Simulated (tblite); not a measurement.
## C3H5Cl3O2Si: geometry relaxation (part 1 of 2)

C3H5Cl3O2Si, SMILES O=C(CC(Cl)(Cl)Cl)O[SiH3], computed with GFN2-xTB geometry optimisation, gas phase (tblite 0.8.0).

It belongs to a series of runs on one base structure; here: H on C replaced by CCl3.

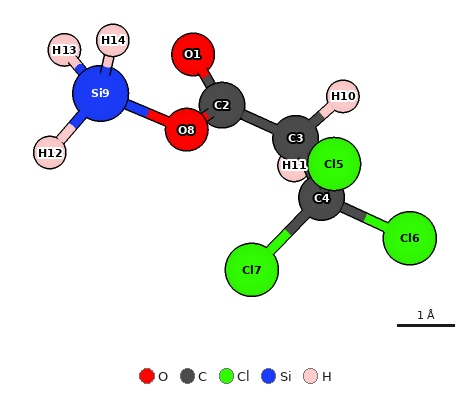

**Figure 1.** The structure as given in the input (ball-and-stick view, seen at a tilt; atoms are numbered from 1 in the order of the input).

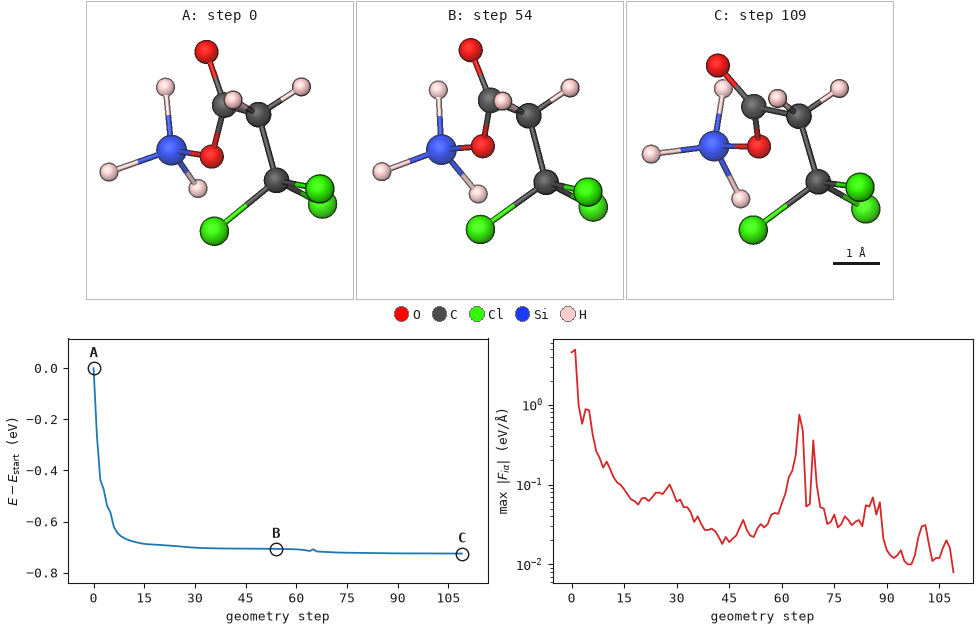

**Figure 2.** Frames of the relaxation (ball-and-stick view, seen at a tilt) above the curves, on which the letters mark them (steps are counted from 0).

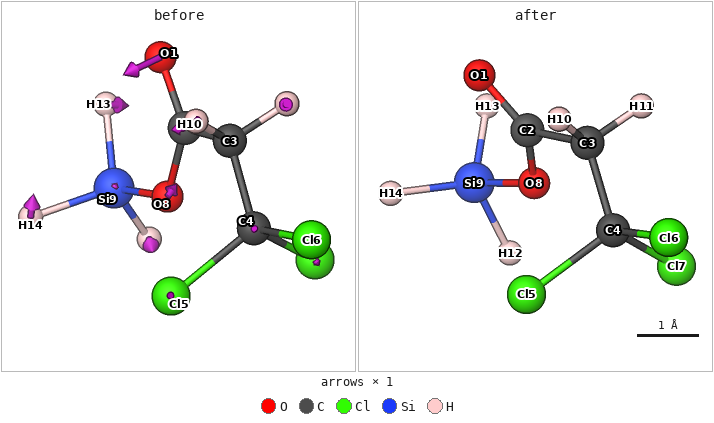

**Figure 3.** Before (left) and after (right) the relaxation, at one scale (ball-and-stick view, seen at a tilt). The pink arrows give the displacements, at true length. Over 109 geometry steps the energy falls by 0.725 eV. The largest force component goes from 4.5 to 0.008 eV/Å. O1 moves most after the best rigid fit: 0.79 Å. Largest moves by element: O 0.79 Å, H 0.47 Å, C 0.24 Å, Cl 0.13 Å, Si 0.11 Å. Distances before and after: C2–O8 1.402 → 1.309 Å, O1–C2 1.275 → 1.199 Å, C2–C3 1.471 → 1.530 Å, O8–Si9 1.729 → 1.676 Å. Among the angles that change: O8–Si9–H12 111.8° → 97.2°, H12–Si9–H14 106.8° → 114.9°, H13–Si9–H14 105.7° → 112.6°. (Atoms are counted from 1 in the order of the input.)

These pictures come from the run below.

## Input file
```
{"job": {"kind": "relax", "xc": "GFN2-xTB", "basis": "xTB"}, "charge": 0, "multiplicity": 1}
O      0.523900    -1.937500    -0.633100
C      0.026900    -0.821400    -0.267200
C     -1.425800    -0.665800    -0.098100
C     -1.844200     0.720500     0.341100
Cl    -1.192000     1.215600     1.904900
Cl    -3.626500     0.868100     0.475900
Cl    -1.264800     1.873400    -0.893000
O      0.835500     0.285500     0.028700
Si     2.556000     0.198900    -0.122700
H     -1.881900    -1.371200     0.652100
H     -1.962900    -0.887600    -1.056500
H      3.114200     1.416100    -0.739300
H      2.998900    -0.991200    -0.837300
H      3.142100     0.096100     1.222500
```

The first line tells a small driver script what to run in tblite; the rest is the geometry in Å.

Launch command:
```bash
OMP_NUM_THREADS=1 python <driver script> task.json out
```

## The program's output
```
step      E/eV     max force
  0    -885.08082    5.100
  1    -885.34671    5.598
  2    -885.51824    0.989
  3    -885.55486    0.579
  4    -885.61908    0.904
  5    -885.64522    0.875
  6    -885.70157    0.533
  7    -885.72383    0.336
  8    -885.73707    0.250
  9    -885.74465    0.218
 10    -885.75113    0.195
 11    -885.75584    0.189
 12    -885.75958    0.149
 13    -885.76275    0.153
 14    -885.76564    0.115
 15    -885.76780    0.093
 16    -885.76920    0.081
 17    -885.77015    0.068
 18    -885.77092    0.075
 19    -885.77167    0.070
 20    -885.77252    0.069
 21    -885.77349    0.074
 22    -885.77446    0.086
 23    -885.77536    0.100
 24    -885.77623    0.092
 25    -885.77725    0.089
 26    -885.77850    0.098
 27    -885.77984    0.104
 28    -885.78098    0.109
 29    -885.78184    0.087
 30    -885.78259    0.080
 31    -885.78336    0.090
 32    -885.78405    0.068
 33    -885.78450    0.057
 34    -885.78478    0.045
 35    -885.78504    0.048
 36    -885.78533    0.056
 37    -885.78561    0.043
 38    -885.78584    0.037
 39    -885.78599    0.029
 40    -885.78612    0.030
 41    -885.78623    0.032
 42    -885.78633    0.028
 43    -885.78640    0.026
 44    -885.78647    0.022
 45    -885.78653    0.022
 46    -885.78661    0.022
 47    -885.78670    0.028
 48    -885.78681    0.031
 49    -885.78693    0.036
 50    -885.78706    0.029
 51    -885.78717    0.025
 52    -885.78727    0.022
 53    -885.78738    0.030
 54    -885.78752    0.037
 55    -885.78769    0.036
 56    -885.78789    0.037
 57    -885.78813    0.045
 58    -885.78842    0.050
 59    -885.78880    0.058
 60    -885.78935    0.081
 61    -885.79019    0.096
 62    -885.79156    0.150
 63    -885.79352    0.209
 64    -885.79586    0.266
 65    -885.78903    0.780
 66    -885.79755    0.506
 67    -885.79813    0.054
 68    -885.79935    0.059
 69    -885.79964    0.382
 70    -885.80045    0.110
 71    -885.80090    0.064
 72    -885.80177    0.060
 73    -885.80195    0.038
 74    -885.80232    0.039
 75    -885.80259    0.050
 76    -885.80278    0.034
 77    -885.80291    0.042
 78    -885.80304    0.043
 79    -885.80314    0.039
 80    -885.80328    0.034
 81    -885.80349    0.035
 82    -885.80375    0.039
 83    -885.80398    0.031
 84    -885.80414    0.055
 85    -885.80424    0.053
 86    -885.80437    0.071
 87    -885.80459    0.043
 88    -885.80485    0.064
 89    -885.80505    0.021
 90    -885.80512    0.015
 91    -885.80514    0.015
 92    -885.80516    0.013
 93    -885.80518    0.015
 94    -885.80521    0.016
 95    -885.80524    0.014
 96    -885.80527    0.012
 97    -885.80528    0.010
 98    -885.80530    0.015
 99    -885.80533    0.023
100    -885.80540    0.031
101    -885.80550    0.031
102    -885.80558    0.019
103    -885.80561    0.012
104    -885.80563    0.012
105    -885.80564    0.014
106    -885.80568    0.016
107    -885.80573    0.020
108    -885.80579    0.016
109    -885.80582    0.009
```

## Trajectory as extended XYZ (Å, eV, eV/Å), 16 of the 110 frames kept, from step=0 to step=109
```
14
Properties=species:S:1:pos:R:3:forces:R:3 step=0 energy=-885.08082
O     0.5239   -1.9375   -0.6331   -1.8050   4.5250   1.4030
C     0.0269   -0.8214   -0.2672    4.2750  -2.6870  -0.7140
C    -1.4258   -0.6658   -0.0981   -1.9850   0.0130   0.4250
C    -1.8442    0.7205    0.3411   -0.0490   0.6260  -0.2430
Cl   -1.1920    1.2156    1.9049    0.1450  -0.1550   0.1330
Cl   -3.6265    0.8681    0.4759    0.1400  -0.1560  -0.1780
Cl   -1.2648    1.8734   -0.8930   -0.2550   0.2250  -0.0440
O     0.8355    0.2855    0.0287   -0.4930  -2.6070  -0.8910
Si    2.5560    0.1989   -0.1227   -0.0410  -0.0760   0.2720
H    -1.8819   -1.3712    0.6521    0.7810   0.2160  -0.5590
H    -1.9629   -0.8876   -1.0565    0.5460   0.0610   0.5010
H     3.1142    1.4161   -0.7393   -0.6060  -0.1420   0.0130
H     2.9989   -0.9912   -0.8373   -0.2400   0.0930  -0.1320
H     3.1421    0.0961    1.2225   -0.4130   0.0640   0.0160
14
Properties=species:S:1:pos:R:3:forces:R:3 step=7 energy=-885.72383
O     0.4858   -1.9296   -0.6212   -0.1030   0.0890   0.1300
C     0.1039   -0.8519   -0.2518    0.0760  -0.0770  -0.1890
C    -1.4043   -0.6053   -0.0694    0.0800  -0.1420  -0.1350
C    -1.8482    0.7889    0.3273    0.2340  -0.2400   0.0240
Cl   -1.1595    1.1920    1.9146   -0.0640   0.1580  -0.0770
Cl   -3.6313    0.8619    0.4371    0.1450  -0.0150   0.0170
Cl   -1.3190    1.9567   -0.9067   -0.0280   0.0310   0.1690
O     0.9063    0.1607   -0.0181   -0.2630   0.0800   0.1050
Si    2.5782    0.1480   -0.0991    0.0080   0.0210   0.0020
H    -1.7536   -1.3640    0.6381   -0.0040   0.1850   0.1720
H    -1.8694   -0.8717   -1.0197   -0.0210   0.0420  -0.1770
H     2.9192    1.4033   -0.7469   -0.1690   0.0970  -0.0400
H     2.9640   -0.9955   -0.8904    0.1680  -0.1730  -0.0920
H     3.0272    0.1061    1.2840   -0.0580  -0.0550   0.0910
14
Properties=species:S:1:pos:R:3:forces:R:3 step=15 energy=-885.76780
O     0.5046   -1.9496   -0.6079   -0.0810   0.0200   0.0400
C     0.1098   -0.8698   -0.2634    0.0160  -0.0230  -0.0530
C    -1.3907   -0.6092   -0.0923    0.0590  -0.0070   0.0240
C    -1.8124    0.7871    0.3187    0.0710  -0.0430   0.0160
Cl   -1.1498    1.2278    1.9085    0.0260  -0.0320  -0.0450
Cl   -3.5932    0.8343    0.4395   -0.0360   0.0140   0.0000
Cl   -1.3106    1.9953   -0.8746    0.0350   0.0150  -0.0310
O     0.8924    0.1496   -0.0163   -0.0540   0.0100  -0.0110
Si    2.5654    0.1328   -0.1039   -0.0350   0.0400   0.0140
H    -1.7362   -1.3205    0.6639   -0.0670  -0.0150  -0.0470
H    -1.8661   -0.8688   -1.0447   -0.0070   0.0080   0.0870
H     2.8067    1.4118   -0.7501   -0.0210   0.0680  -0.0250
H     3.0059   -1.0028   -0.8923    0.0720  -0.0230  -0.0140
H     2.9735    0.0815    1.2929    0.0210  -0.0310   0.0450
14
Properties=species:S:1:pos:R:3:forces:R:3 step=22 energy=-885.77446
O     0.4920   -1.9631   -0.5969   -0.0140  -0.0430   0.0170
C     0.1019   -0.8792   -0.2633    0.0520  -0.0480  -0.0250
C    -1.3933   -0.6122   -0.0870    0.0130  -0.0250  -0.0290
C    -1.7953    0.7881    0.3173   -0.0270  -0.0250   0.0290
Cl   -1.1242    1.2220    1.8981    0.0340   0.0080   0.0520
Cl   -3.5777    0.8390    0.4379   -0.0560   0.0620   0.0210
Cl   -1.2907    1.9945   -0.8770    0.0280  -0.0020  -0.0450
O     0.8871    0.1430   -0.0357   -0.0330   0.0010   0.0040
Si    2.5602    0.1455   -0.1037   -0.0100   0.0190   0.0060
H    -1.7613   -1.3245    0.6576    0.0150   0.0170   0.0220
H    -1.8776   -0.8662   -1.0333   -0.0020   0.0010  -0.0500
H     2.7673    1.4347   -0.7519    0.0000  -0.0190   0.0430
H     3.0450   -0.9839   -0.8809    0.0180   0.0250  -0.0210
H     2.9658    0.0618    1.2967   -0.0160   0.0310  -0.0240
14
Properties=species:S:1:pos:R:3:forces:R:3 step=29 energy=-885.78184
O     0.4714   -2.0131   -0.5660   -0.0310  -0.0150   0.0030
C     0.0888   -0.9169   -0.2681    0.0260  -0.0030   0.0410
C    -1.4049   -0.6230   -0.0919   -0.0080  -0.0160   0.0000
C    -1.7786    0.7848    0.3205    0.0000   0.0100  -0.0390
Cl   -1.0751    1.2057    1.8936   -0.0180  -0.0050  -0.0150
Cl   -3.5627    0.9015    0.4540    0.0790  -0.0180   0.0310
Cl   -1.2550    1.9667   -0.8919    0.0240   0.0390  -0.0130
O     0.8761    0.1093   -0.0723    0.0080   0.0260   0.0050
Si    2.5448    0.1627   -0.1033    0.0500   0.0100  -0.0040
H    -1.7803   -1.3262    0.6558   -0.0280  -0.0350  -0.0050
H    -1.8888   -0.8596   -1.0432   -0.0320  -0.0190  -0.0030
H     2.7136    1.4709   -0.7231    0.0020  -0.0180   0.0400
H     3.1086   -0.9276   -0.8848   -0.0350   0.0080  -0.0330
H     2.9416    0.0643    1.2984   -0.0380   0.0360  -0.0080
14
Properties=species:S:1:pos:R:3:forces:R:3 step=36 energy=-885.78533
O     0.4572   -2.0409   -0.5424    0.0210  -0.0260  -0.0010
C     0.0827   -0.9370   -0.2648   -0.0060  -0.0100   0.0170
C    -1.4106   -0.6317   -0.0966   -0.0090   0.0220   0.0080
C    -1.7614    0.7834    0.3136   -0.0050   0.0350  -0.0080
Cl   -1.0489    1.1974    1.8862    0.0220  -0.0100  -0.0320
Cl   -3.5377    0.9262    0.4710    0.0230  -0.0140  -0.0180
Cl   -1.2274    1.9642   -0.9025   -0.0120  -0.0370   0.0400
O     0.8737    0.0901   -0.0882   -0.0210   0.0100  -0.0070
Si    2.5408    0.1696   -0.1043    0.0010   0.0080   0.0010
H    -1.7989   -1.3317    0.6493    0.0030   0.0110  -0.0090
H    -1.9001   -0.8651   -1.0469    0.0130   0.0070   0.0060
H     2.6908    1.4921   -0.6950    0.0060   0.0010   0.0050
H     3.1236   -0.8977   -0.9044   -0.0320   0.0090   0.0000
H     2.9155    0.0808    1.3030   -0.0030  -0.0070  -0.0010
```

The GFN2-xTB geometry optimisation behind this (14 atoms in its input) took 0.9 s (wall time) on one thread of Arm Neoverse V2, with a peak memory of 0.18 GiB. The host was shared, so the time is rough.
